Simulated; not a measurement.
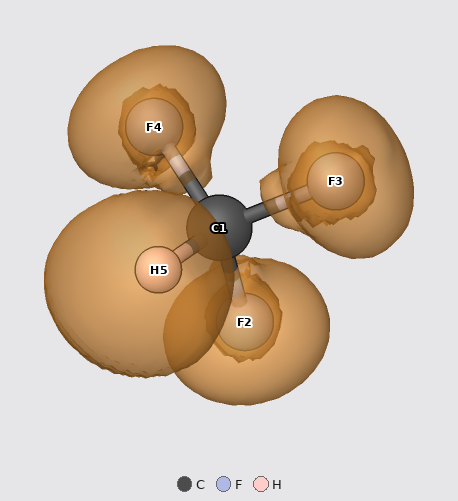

CHF₃ (SMILES FC(F)F). Isosurface of the ELF at 0.75 (orange), seen at a tilt. Core shells and regions of very low density are left out.

Geometry: PBE-D3(BJ)/def2-SVP.

Theory: isolated molecule in a Gaussian basis; Kohn-Sham density functional theory, functional PBE0.

Input

```
crystal:
  periodic: [false, false, false]
  atoms:
    - {symbol: C, position_ang: [-0.898523, -0.566020, 2.016717]}
    - {symbol: F, position_ang: [-1.711168, 0.086131, 1.166837]}
    - {symbol: F, position_ang: [0.365667, -0.459481, 1.571227]}
    - {symbol: F, position_ang: [-0.980226, 0.018461, 3.224897]}
    - {symbol: H, position_ang: [-1.193689, -1.637974, 2.086302]}
basis:
  gaussian: {orbitals: def2-TZVPD}
hamiltonian: {xc: {name: PBE0}}
output: {forces: true, orbitals: {seedname: orbitals}}
```

Launched as:

```sh
dft run input.yaml --threads 1 --pin off --max-ram 2610MiB --events-out events.jsonl --progress --plain --runs-dir runs
```

> Identify the bonds, lone pairs and shells in this picture.

At this value the surface marks out one region around a hydrogen nucleus and three regions on F in which the atom's valence shell and bonds are merged. Profiles from the grid: C–F (1.34 Å): the ELF peaks at about 0.85 between the atoms (a polar covalent bond). C–H (1.11 Å): the ELF climbs to about 1 towards the hydrogen, as it does in any bond to H: an ordinary covalent bond to hydrogen.

The run behind this (5 atoms in its input) needed 3.6 s of wall time on one thread of Arm Neoverse V2. The host was shared, and the program was a development build.
